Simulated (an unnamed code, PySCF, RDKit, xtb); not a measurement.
**Solving C2H4AlI, step by step**

Only the formula C2H4AlI is given. Aim: find the structure of lowest free energy at 1000 K, then its properties.

Plan: many cheap relaxations first (GFN2-xTB), then density-functional screening, relaxation at r2SCAN-D4/def2-SVP, vibrations and a final energy. The numbers are computed, not measured.

6 further runs of the same task are left out: 2 that didn't finish, 4 set aside as unsound or not needed.

**1. Possible bonding patterns**

A program enumerates the bonding patterns with one Lewis structure each (two rings at most, one unusual centre or charged pair), with their diastereomers. O–O, O–halogen and N–halogen bonds and N–N–N chains are not drawn. That gives 31 candidates.

c006 C[C][AlH][I]; c035 [CH][Al]([CH3])[I]; c055 C[C-]([AlH+])I; c059 [CH][Al]([CH3])[I] (triplet); c143 [CH2-][Al+][CH2]I; c146 [Al][CH2]CI; c150 C=[C]([AlH2])I; c152 [I][Al]1[CH2][CH2]1; c197 [CH][AlH][CH2]I (triplet); c214 [AlH2][C]CI (triplet); c303 C[C][AlH][I] (triplet); c317 [CH3][AlH][C]I (triplet); c384 [CH][C@H]([AlH2])I (triplet); c408 [AlH+][CH-]CI; c415 [CH][CH2][AlH][I] (triplet); c468 [CH][CH2][AlH][I]; c483 [AlH2][C]CI; c587 C[C@H]([Al])I (triplet); c608 [AlH2][CH2][C]I (triplet); c638 [AlH2]/[CH]=C/I; c688 C[CH-][Al+][I]; c703 C[C@H]([Al])I; c710 [AlH2]/[CH]=C\I; c733 I[C@@H]1[CH2][AlH]1; c748 [CH3][AlH][C]I; c758 [Al][CH2]CI (triplet); c785 [CH][AlH][CH2]I; c820 [AlH2][CH2][C]I; c898 C=[CH][AlH][I]; c939 [CH3][Al+][CH-]I; c974 [CH][C@H]([AlH2])I.

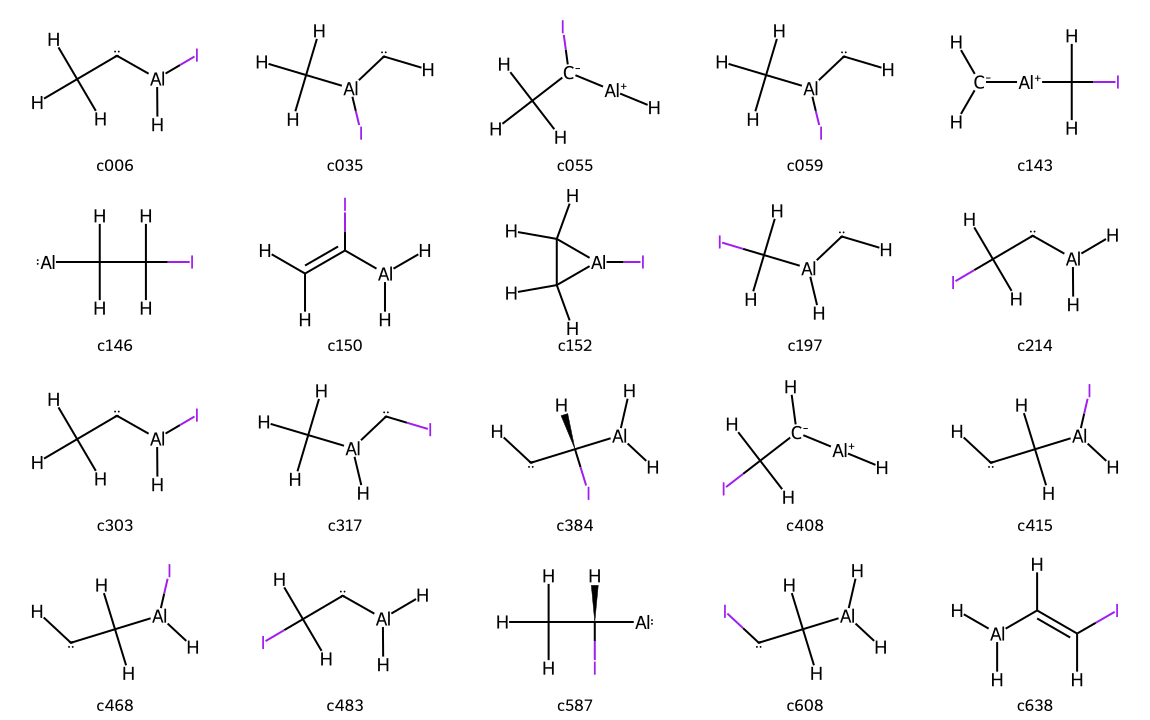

Structural formulas of the candidates (the first 20).

Candidates are built by distance geometry, with a force field where one applies, in up to four conformers (letters a to d). 10 starts with atoms placed at random are added, to find patterns that the rules miss.

**2. First filter: tight binding**

All 66 starts are relaxed the same way. One of them, c638a (enumerated, embedded by distance geometry and UFF), in full:

Input file start.xyz:

```xyz
8
c638a
C      0.199867    -2.085585     1.043004
C      0.996085    -3.160160     1.424021
Al    -0.222519    -0.594973     2.239421
I      1.379341    -4.712220     0.089836
H      0.397818    -0.613485     3.711833
H     -1.111098     0.615211     1.771730
H     -0.257706    -2.087575     0.045509
H      1.393638    -3.172775     2.435524
```

The run is started by

```bash
$ xtb start.xyz --gfn 2 --opt
```

Output, shortened:

```text
* xtb version 6.7.1
[...]
          :  # basis functions                  32          :
[...]
          :  # electrons                        22          :
[...]
          :  Hamiltonian                  GFN2-xTB          :
[...]
          :  net charge                          0          :
          :  unpaired electrons                  0          :
[...]
   *** convergence criteria satisfied after 14 iterations ***
[...]
   *** GEOMETRY OPTIMIZATION CONVERGED AFTER 14 ITERATIONS ***
[...]
   *** convergence criteria satisfied after 3 iterations ***
[...]
         ::                     SUMMARY                     ::
         :::::::::::::::::::::::::::::::::::::::::::::::::::::
         :: total energy             -11.149043829469 Eh    ::
         :: gradient norm              0.000237968081 Eh/a0 ::
         :: HOMO-LUMO gap              3.726308774553 eV    ::
         ::.................................................::
         :: SCC energy               -11.264740950032 Eh    ::
         :: -> isotropic ES            0.027376357979 Eh    ::
         :: -> anisotropic ES          0.003841975522 Eh    ::
         :: -> anisotropic XC         -0.003870875186 Eh    ::
         :: -> dispersion             -0.005155504294 Eh    ::
         :: repulsion energy           0.115697120563 Eh    ::
         :: add. restraining           0.000000000000 Eh    ::
         :: total charge               0.000000000000 e     ::
         :::::::::::::::::::::::::::::::::::::::::::::::::::::
[...]
        11        2.0000           -0.4060651             -11.0496 (HOMO)
        12                         -0.2691257              -7.3233 (LUMO)
[...]
          | TOTAL ENERGY              -11.149043829469 Eh   |
          | GRADIENT NORM               0.000237968081 Eh/α |
          | HOMO-LUMO GAP               3.726308774553 eV   |
           -------------------------------------------------
[...]
```

**3. Distinct minima at GFN2-xTB**

66 of the 66 relaxations converged; 24 ended on a minimum already found. 42 distinct structures remain, the lowest 22 here:

| label | start | SMILES after | spin | energy (kcal/mol) | note |
| --- | --- | --- | --- | --- | --- |
| c588 | random and drawn | C=[CH][AlH][I] | singlet | 0.0 |  |
| c468a | drawn and random | C=[CH][AlH][I] | singlet | 0.2 | bonds changed |
| c974a | drawn | [AlH2][I].[CH][CH] ‡ | singlet | 15.8 | loosely bound |
| c820a | drawn | [CH2][C]1[AlH2][I]1 ‡ | singlet | 30.7 | bonds changed |
| c152a | drawn | [I][Al]1[CH2][CH2]1 | singlet | 31.6 |  |
| c688a | drawn | C[CH-][Al+][I] | singlet | 33.6 |  |
| c550 | random | [CH][C][AlH][I].[H][H] ‡ | singlet | 35.7 | loosely bound |
| c150a | drawn | [CH2][C]1[AlH2][I]1 ‡ | singlet | 36.1 | bonds changed |
| c146a | drawn | [Al][I].[CH2][CH2] ‡ | singlet | 36.9 | loosely bound |
| c519 | random | [Al][I].[CH2][CH2] ‡ | singlet | 38.0 | fell apart |
| c710a | drawn | [AlH2]/[CH]=C\I | singlet | 40.5 |  |
| c638a | drawn and random | [AlH2]/[CH]=C/I | singlet | 41.2 |  |
| c483c | drawn | [CH][C][AlH2][IH] ‡ | singlet | 47.2 | bonds changed |
| c187 | random | [CH][C][AlH2][IH] ‡ | singlet | 47.3 |  |
| c483a | drawn | [CH][C][AlH2].[IH] ‡ | singlet | 55.8 | fell apart |
| c703a | drawn | [CH3][CH]1[Al][I]1 ‡ | singlet | 56.7 | bonds changed |
| c758a | drawn | [I][Al]1[CH2][CH2]1 | triplet | 59.8 | bonds changed |
| c006b | drawn | C[C][AlH][I] | singlet | 62.2 |  |
| c587a | drawn | C[CH-][Al+][I] | triplet | 62.2 | bonds changed |
| c303a | drawn | C[C][AlH][I] | triplet | 63.9 |  |
| c415b | drawn | [I][AlH]1[CH][CH2]1 ‡ | triplet | 68.0 | bonds changed |
| c035b | drawn | [CH3][Al]1[CH][I]1 ‡ | singlet | 69.2 | bonds changed |

‡ marks the bonded skeleton alone, with all bonds drawn single: no Lewis structure was assigned that passes a check against the bond lengths.

GFN2-xTB has no spin polarisation, so it can't rank spin states and is rough for open shells.

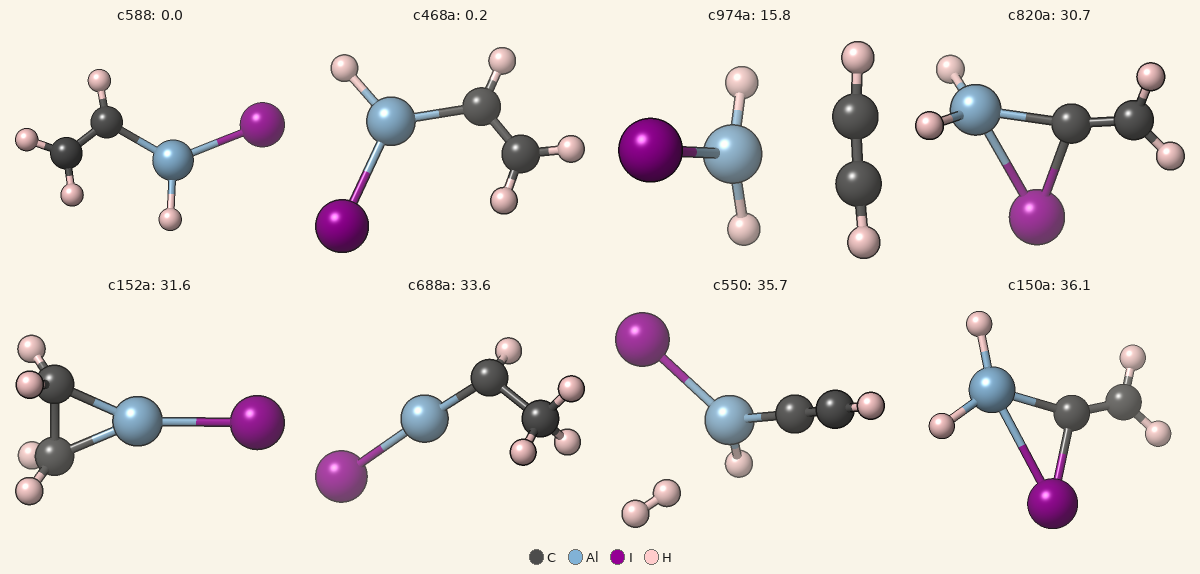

The 8 lowest minima that did not fall apart, with their GFN2-xTB energies in kcal/mol.

**4. Screening with a density functional**

A choice of the minima (the low ones first, few conformers of a pattern, up to a cap) and the lowest that fell apart get a single point at r2SCAN-D4/def2-SVP on the tight-binding geometry, and one at HF/STO-3G for comparison. The lowest singlets are also tried as triplets at the same geometry (label ending in t). The first, c588:

Input file input.yaml:

```yaml
crystal:
  periodic: [false, false, false]
  atoms:
    - {symbol: C, position_ang: [0.014451, -0.780710, -0.772555]}
    - {symbol: C, position_ang: [-0.126801, 0.446014, -1.281349]}
    - {symbol: Al, position_ang: [1.247103, -0.840047, 0.761619]}
    - {symbol: I, position_ang: [1.921912, -2.828252, 2.153188]}
    - {symbol: H, position_ang: [1.881586, 0.496607, 1.167645]}
    - {symbol: H, position_ang: [-0.760971, 0.683778, -2.125263]}
    - {symbol: H, position_ang: [0.411462, 1.284635, -0.849185]}
    - {symbol: H, position_ang: [-0.543882, -1.595696, -1.235620]}
basis:
  gaussian: {orbitals: def2-SVP}
hamiltonian: {xc: {name: r2SCAN}, dispersion: d4}
scf: {lower_state_search: off}
```

The run is started by

```bash
$ dft run input.yaml --threads 1 --pin off --max-ram 2610MiB --events-out events.jsonl --progress --plain --runs-dir runs
```

Output, shortened:

```text
Warning: RAYON_NUM_THREADS=1 ignored (pool sized by the plan → 1); use --threads N
Functional definition: r2SCAN
  name "r2SCAN"
[...]
1057 factors; their error is unknown
[...]
mean field -16835.06505548 eV, -618.6772295720 hartree, gradient 5.0e-6 eV, S^2 0.000000; 0 other end points of the search recorded, 0 dependent functions left out
reference -16835.06506578 eV, -618.6772299506 hartree; 27, 27 occupied and 65, 65 virtual orbitals, 1057 factors
Total energy: -16835.10519829 eV, -618.6787047930 hartree
Checks for a lower state left out: stability, starts, cluster_reference, orbital_swaps, neighbouring_geometries, increment
```

It took 5.7 s on 1 thread of AMD EPYC (Zen 3), shared host.

Relative energies in kcal/mol, each column from its lowest structure that stays in one piece:

| label | SMILES | spin | GFN2-xTB | HF/STO-3G | r2SCAN-D4/def2-SVP |
| --- | --- | --- | --- | --- | --- |
| c468a | C=[CH][AlH][I] | singlet | 0.2 | 0.0 | 0.0 |
| c588 | C=[CH][AlH][I] | singlet | 0.0 | 1.4 | 0.1 |
| c146a | [Al][I].[CH2][CH2] ‡ | singlet | 36.9 | 40.7 | 15.6 |
| c519 | [Al][I].[CH2][CH2] ‡ | singlet | 38.0 | 41.5 | 18.4 |
| c152a | [I][Al]1[CH2][CH2]1 | singlet | 31.6 | 29.2 | 19.9 |
| c587a | C[CH-][Al+][I] | triplet | 62.2 | 35.6 | 38.9 |
| c974a | [AlH2][I].[CH][CH] ‡ | singlet | 15.8 | 55.2 | 42.4 |
| c758a | [I][Al]1[CH2][CH2]1 | triplet | 59.8 | 58.9 | 43.7 |
| c820a | [CH2][C]1[AlH2][I]1 ‡ | singlet | 30.7 | 54.3 | 45.6 |
| c688a | C[CH-][Al+][I] | singlet | 33.6 | 74.6 | 46.2 |
| c303a | C[C][AlH][I] | triplet | 63.9 | 25.5 | 46.9 |
| c550 | [CH][C][AlH][I].[H][H] ‡ | singlet | 35.7 | 59.9 | 47.3 |
| c150a | [CH2][C]1[AlH2][I]1 ‡ | singlet | 36.1 | 70.6 | 58.1 |
| c146at | [Al][I].[CH2][CH2] ‡ | triplet | – | – | 61.9 |
| c468at | C=[CH][AlH][I] | triplet | – | – | 86.2 |

‡ marks the bonded skeleton alone, with all bonds drawn single: no Lewis structure was assigned that passes a check against the bond lengths.

**5. Refinement at r2SCAN-D4/def2-SVP**

4 candidates are relaxed at r2SCAN-D4/def2-SVP (chosen among the lowest in one piece). The first, c468a:

Input file input.yaml:

```yaml
crystal:
  periodic: [false, false, false]
  atoms:
    - symbol: C
      position_ang: [-1.441673, 0.572328, 1.654760]
    - symbol: C
      position_ang: [-0.192916, 0.322974, 1.251119]
    - symbol: Al
      position_ang: [-2.957614, 0.162808, 0.462595]
    - symbol: I
      position_ang: [-2.700229, -0.825436, -1.839013]
    - symbol: H
      position_ang: [-1.568281, 0.998020, 2.652876]
    - symbol: H
      position_ang: [0.681141, 0.523018, 1.857772]
    - symbol: H
      position_ang: [0.014390, -0.100378, 0.274061]
    - symbol: H
      position_ang: [-4.407506, 0.433257, 0.890743]
basis:
  gaussian:
    orbitals: def2-SVP
hamiltonian:
  xc: {name: r2SCAN}
  dispersion: d4
scf:
  lower_state_search: "off"
relax:
  f_tol: 0.003
```

The run is started by

```bash
$ dft run input.yaml --threads 1 --pin off --max-ram 2610MiB --events-out events.jsonl --progress --plain --runs-dir runs
```

Output, shortened:

```text
Warning: RAYON_NUM_THREADS=1 ignored (pool sized by the plan → 1); use --threads N
[...]
[... 2 set-up lines as earlier in the session ...]
[...]
1057 factors; their error is unknown
[...]
mean field -16835.06857674 eV, -618.6773589758 hartree, gradient 7.8e-6 eV, S^2 0.000000; 0 other end points of the search recorded, 0 dependent functions left out
[...]
reference -16835.06858712 eV, -618.6773593572 hartree; 27, 27 occupied and 65, 65 virtual orbitals, 1057 factors
[...]
Atom 4 at    -1.583816     0.983008     2.612179 Å, force     0.000131    -0.000145    -0.000489 eV/Å
Atom 5 at     0.680923     0.525882     1.861789 Å, force     0.000506     0.000209     0.000295 eV/Å
Atom 6 at     0.050563    -0.119891     0.236180 Å, force    -0.000195     0.000180     0.000542 eV/Å
Atom 7 at    -4.495993     0.452120     0.922721 Å, force     0.000125     0.000145     0.000130 eV/Å
Dipole moment:     0.174714     0.128836     0.331161 e Å
Checks for a lower state left out: stability, starts, cluster_reference, orbital_swaps, neighbouring_geometries, increment
```

Run time: 63 s. Hardware: 1 thread of AMD EPYC (Zen 3), shared host.

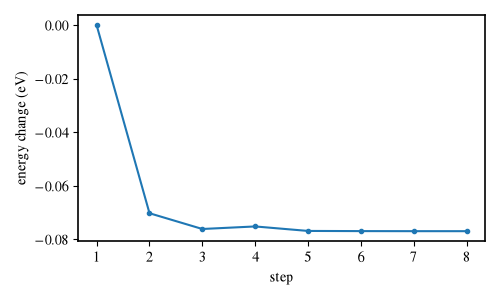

Energy along the run, all evaluated steps.

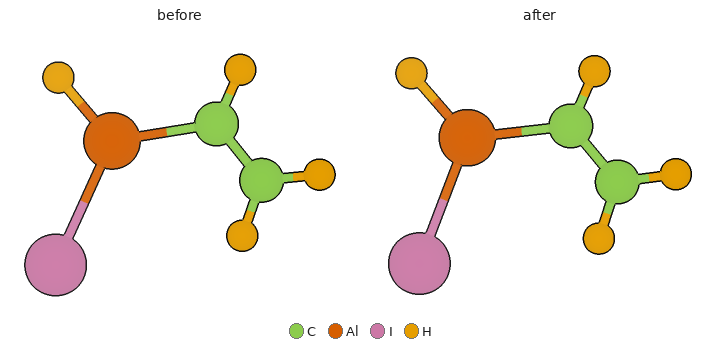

Before and after, at one scale.

After the run. Bond lengths: C1–C2 1.348 Å, C1–Al3 1.938 Å, Al3–I4 2.487 Å, C1–H5 1.102 Å, C2–H6 1.099 Å, C2–H7 1.098 Å, Al3–H8 1.580 Å. Angles: C2–C1–Al3 123.5°, C1–Al3–I4 117.5°, C1–C2–H6 122.5°, C1–C2–H7 121.9°, C2–C1–H5 116.4°, Al3–C1–H5 120.1°, C1–Al3–H8 124.7°, I4–Al3–H8 117.8°, H6–C2–H7 115.6°.

**6. After refinement**

| label | spin | r2SCAN-D4/def2-SVP (kcal/mol) | r2SCAN-D4/def2-SVP, relaxed (kcal/mol) | time | note |
| --- | --- | --- | --- | --- | --- |
| c588 | singlet | 0.1 | 0.0 | 78 s |  |
| c468a | singlet | 0.0 | 0.0 | 63 s |  |
| c146a | singlet | 15.6 | 15.8 | 84 s | fell apart ([Al][I].[CH2][CH2] ‡) |
| c152a | singlet | 19.9 | 19.4 | 47 s |  |

‡ marks the bonded skeleton alone, with all bonds drawn single: no Lewis structure was assigned that passes a check against the bond lengths.

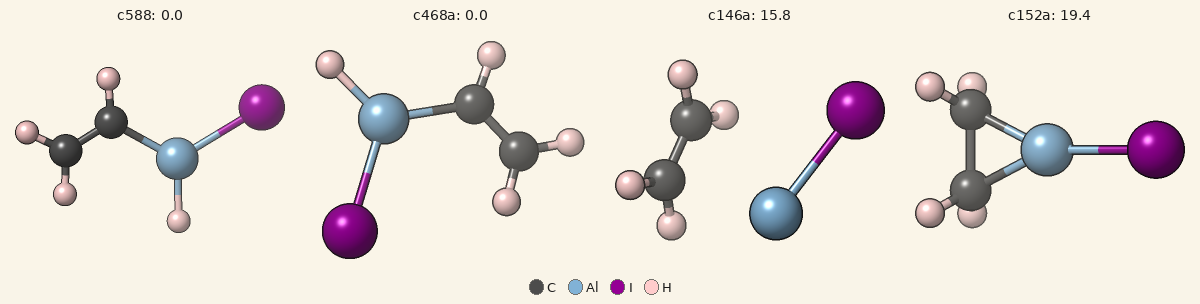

The relaxed structures, with energies at r2SCAN-D4/def2-SVP in kcal/mol.

**7. Vibrations and thermal terms**

The lowest few in one piece go on as finalists (c146a drops out). Harmonic vibrations at r2SCAN-D4/def2-SVP test each finalist and give the zero-point energy and the thermal terms. The first, c588:

Input file input.yaml:

```yaml
basis:
  gaussian: {orbitals: def2-SVP}
crystal:
  periodic: [false, false, false]
  atoms:
    - {symbol: C, position_ang: [0.081664, -0.727078, -0.700109]}
    - {symbol: C, position_ang: [-0.152787, 0.449139, -1.316266]}
    - {symbol: Al, position_ang: [1.294997, -0.779303, 0.806199]}
    - {symbol: I, position_ang: [1.754240, -2.926380, 1.965191]}
    - {symbol: H, position_ang: [2.011531, 0.532383, 1.323681]}
    - {symbol: H, position_ang: [-0.830082, 0.545628, -2.176476]}
    - {symbol: H, position_ang: [0.324024, 1.384403, -0.990288]}
    - {symbol: H, position_ang: [-0.438727, -1.612464, -1.093452]}
hamiltonian: {xc: r2scan, dispersion: d4}
phonons: {}
scf: {lower_state_search: "off"}
```

The run is started by

```bash
$ dft run input.yaml --threads 1 --pin off --max-ram 2610MiB --events-out events.jsonl --progress --plain --runs-dir runs
```

Output, shortened:

```text
Warning: RAYON_NUM_THREADS=1 ignored (pool sized by the plan → 1); use --threads N
[... 2 set-up lines as earlier in the session ...]
[...]
1057 factors; their error is unknown
[...]
mean field -16835.14744774 eV, -618.6802574316 hartree, gradient 5.5e-6 eV, S^2 0.000000; 0 other end points of the search recorded, 0 dependent functions left out
[...]
reference -16835.14745812 eV, -618.6802578132 hartree; 27, 27 occupied and 65, 65 virtual orbitals, 1057 factors
[...]
Atom 6 at     0.324024     1.384403    -0.990288 Å, force     0.000032    -0.000053    -0.000156 eV/Å
Atom 7 at    -0.438727    -1.612464    -1.093452 Å, force     0.000185     0.000207    -0.000426 eV/Å
Dipole moment:    -0.178792     0.267901    -0.294072 e Å
Vibrations: 67.01 96.77 214.55 373.44 401.93 495.09 646.46 662.91 990.17 993.05 1058.93 1261.38 1413.16 1626.10 1954.69 3090.11 3127.29 3181.58 cm⁻¹, zero-point energy 1.342416 eV
Checks for a lower state left out: stability, starts, cluster_reference, orbital_swaps, neighbouring_geometries, increment
```

Wall time 5.3 min (1 thread of AMD EPYC (Zen 3), shared host).

**8. Thermal terms of the finalists**

At 1000 K and 1 atm, ideal gas, rigid rotor and harmonic oscillator:

| label | SMILES | spin | point group | lowest mode (cm⁻¹) | zero-point (kcal/mol) | G − E (kcal/mol) |
| --- | --- | --- | --- | --- | --- | --- |
| c588 | C=[CH][AlH][I] | singlet | Cs | 67 | 31.0 | -60.3 |
| c468a | C=[CH][AlH][I] | singlet | Cs | 98 | 31.0 | -59.5 |
| c152a | [I][Al]1[CH2][CH2]1 | singlet | C2v | 113 | 32.4 | -55.3 |

**9. Last filter: a higher level**

Single points at CCSD(T)/def2-SVP + MP2/def2-TZVPP - MP2/def2-SVP on the refined geometries decide the order.

c588, CCSD(T)/def2-SVP:

Edit input.yaml of step 7 so:

```diff
@@ -1,3 +1,4 @@
 basis:
-  gaussian: {orbitals: def2-SVP}
+  gaussian:
+    orbitals: def2-SVP
 crystal:
@@ -13,4 +14,6 @@
     - {symbol: H, position_ang: [-0.438727, -1.612464, -1.093452]}
-hamiltonian: {xc: r2scan, dispersion: d4}
-phonons: {}
-scf: {lower_state_search: "off"}
+magnetization:
+  spin_polarized: false
+correlation:
+  method: ccsd_t
+  frozen_orbitals: {Al: 5, C: 1, H: 0, I: 4}
```

The run is started by

```bash
$ dft run input.yaml --threads 1 --pin off --max-ram 2610MiB --events-out events.jsonl --progress --plain --runs-dir runs
```

Output, shortened:

```text
Warning: RAYON_NUM_THREADS=1 ignored (pool sized by the plan → 1); use --threads N
Functional definition: HF
  name "HF"
[...]
993 factors; integrals over basis functions are off by at most 1.3e-3 eV
[...]
mean field -16776.97296515 eV, -616.5423846285 hartree, gradient 2.3e-6 eV, S^2 0.000000; 0 other end points of the search recorded, 0 dependent functions left out; unrestricted orbitals would lower it
11 core orbitals not correlated: weight in the atoms' cores, before any rotation towards them, 1.000 or more for the frozen orbitals, at most 0.000 for the correlated occupied ones
reference -16776.97296515 eV, -616.5423846285 hartree; 16, 16 occupied and 65, 65 virtual orbitals, 993 factors
second order -12.01275329 eV of doubles, -0.00000000 eV of singles
cycle   1  -12.68284601 eV  change   -6.7e-1 eV  update   8.4e-2
[...]
cycle   9  -13.11481382 eV  change    1.2e-5 eV  update   1.7e-5
perturbative correction -0.42668164 eV, -0.0156802611 hartree
Total energy: -16790.51446061 eV, -617.0400254081 hartree
```

It took 26 s on 1 thread of AMD EPYC (Zen 3), shared host; peak memory 0.35 GiB.

**10. c588 at MP2/def2-TZVPP**

Edit input.yaml of step 9 so:

```diff
@@ -1,4 +1 @@
-basis:
-  gaussian:
-    orbitals: def2-SVP
 crystal:
@@ -14,6 +11,9 @@
     - {symbol: H, position_ang: [-0.438727, -1.612464, -1.093452]}
+basis:
+  gaussian:
+    orbitals: def2-TZVPP
+correlation:
+  method: mp2
+  frozen_orbitals: {Al: 5, C: 1, H: 0, I: 4}
 magnetization:
   spin_polarized: false
-correlation:
-  method: ccsd_t
-  frozen_orbitals: {Al: 5, C: 1, H: 0, I: 4}
```

The run is started by

```bash
$ dft run input.yaml --threads 1 --pin off --max-ram 2610MiB --events-out events.jsonl --progress --plain --runs-dir runs
```

Output, shortened:

```text
Warning: RAYON_NUM_THREADS=1 ignored (pool sized by the plan → 1); use --threads N
[... 2 set-up lines as earlier in the session ...]
[...]
1417 factors; integrals over basis functions are off by at most 1.0e-3 eV
[...]
mean field -16781.88272132 eV, -616.7228148397 hartree, gradient 2.1e-6 eV, S^2 0.000000; 0 other end points of the search recorded, 0 dependent functions left out
11 core orbitals not correlated: weight in the atoms' cores, before any rotation towards them, 1.000 or more for the frozen orbitals, at most 0.000 for the correlated occupied ones
reference -16781.88272132 eV, -616.7228148397 hartree; 16, 16 occupied and 183, 183 virtual orbitals, 1417 factors
second order -24.26408989 eV of doubles, -0.00000000 eV of singles
Total energy: -16806.14681120 eV, -617.6145036962 hartree
```

It took 24 s on 1 thread of AMD EPYC (Zen 3), shared host; peak memory 0.43 GiB.

(Continued in part 2 of 2.)
